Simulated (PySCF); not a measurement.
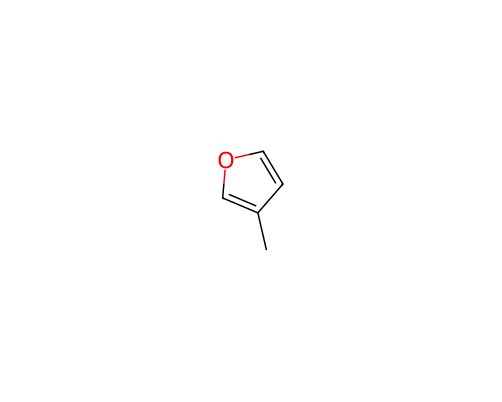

Figure drawn from computed geometries.

2D structure.

Q: Transcribe the drawing into SMILES.

A: Cc1ccoc1

Q: What is the molecular formula?

A: C5H6O.

Cost: the PBE0-D3(BJ)/def2-TZVP geometry optimisation behind this (12 atoms in its input) needed 1.9 min of wall time on one thread of AMD EPYC 9R45, with a peak memory of 1 GiB. The host was shared with other jobs, which can slow a run.
